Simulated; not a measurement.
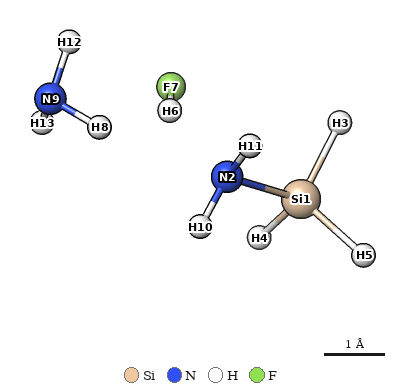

SiN$_{2}$H$_{9}$F, before the relaxation. A ball-and-stick model, seen from a free direction.

The run was meant to prepare an end point of a later path (reaction) calculation, from a guessed geometry; whether the relaxed structure still is that end point isn't judged here.

All numbers below come from UKS r2SCAN/def2-SVP.

The input:
```yaml
crystal:
  periodic: [false, false, false]
  atoms:
    - { symbol: Si, position_ang: [-1.425001, 0.985822, -1.05955] }
    - { symbol: "N", position_ang: [-0.608899, -0.53582, -0.539006] }
    - { symbol: H, position_ang: [-0.481335, 1.713203, -1.945678] }
    - { symbol: H, position_ang: [-1.767339, 1.750135, 0.167478] }
    - { symbol: H, position_ang: [-2.687293, 0.712116, -1.817915] }
    - { symbol: H, position_ang: [0.774364, 0.430269, 0.321243] }
    - { symbol: F, position_ang: [1.129804, 1.273576, 0.447176] }
    - { symbol: H, position_ang: [0.963314, -1.431492, 0.917421] }
    - { symbol: "N", position_ang: [1.712486, -1.279096, 1.59333] }
    - { symbol: H, position_ang: [-1.211667, -1.146274, 0.01551] }
    - { symbol: H, position_ang: [-0.265526, -1.091605, -1.324505] }
    - { symbol: H, position_ang: [2.478017, -0.876599, 1.050982] }
    - { symbol: H, position_ang: [1.388875, -0.504236, 2.173513] }
magnetization:
  spin_polarized: true
basis:
  gaussian: { orbitals: def2-SVP }
hamiltonian:
  xc: r2scan
relax:
  f_tol: 0.03
  max_steps: 50
```

Launched with:
```bash
dft run input.yaml --threads 4 --pin off --max-ram 5120MiB --backend cpu --events-out ev --progress --plain --runs-dir out
```

Where does the relaxation end?

Answer. The largest move after the best rigid fit is that of H12, 2.49 Å. Largest moves by element: H 2.49 Å, F 0.97 Å, N 0.88 Å, Si 0.26 Å. Near-neighbour distances that change, for instance: H6–F7 0.924 → 0.979 Å, Si1–N2 1.803 → 1.758 Å, N2–H10 1.022 → 1.042 Å, N9–H13 1.021 → 1.027 Å. Among the angles between lasting bonds that change: Si1–N2–H11 112.9° → 117.3°, H10–N2–H11 106.9° → 111.0°, H12–N9–H13 103.9° → 106.6°. After 33 accepted moves (36 points after the start) the energy has fallen by 50.1 kJ/mol. Largest force component: 1.2 eV/Å at the start, 0.022 eV/Å at the end. The line search rejected the trial steps at points 6, 9, 30 of the run, counted from 0. The forces were under the threshold at step 8 (counted from 0), but the run went on from there.

Final geometry:

```xyz
13

Si   -1.4410    0.8985   -0.8165
N    -0.1616   -0.2911   -1.0165
H    -1.2316    1.9967   -1.8028
H    -1.3298    1.4197    0.5734
H    -2.8217    0.3533   -1.0166
H     1.1624    0.5484   -0.6569
F     1.8427    1.0601   -0.1735
H     1.5217   -1.8772    1.7268
N     0.8449   -1.1361    1.5398
H    -0.0267   -0.9114   -0.1904
H    -0.1539   -0.8289   -1.8820
H     0.4034   -0.9254    2.4359
H     1.3910   -0.3065    1.2790
```

The end point in the same view:

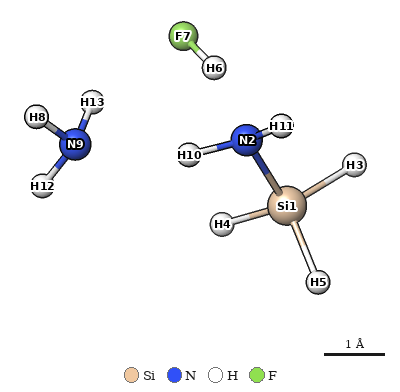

The r2SCAN/def2-SVP relaxation behind this (13 atoms in its input) needed 2.9 min on 4 threads of Arm Neoverse N1, with a peak memory of 0.23 GiB. The host was shared, so the time is rough. The program was a development build.
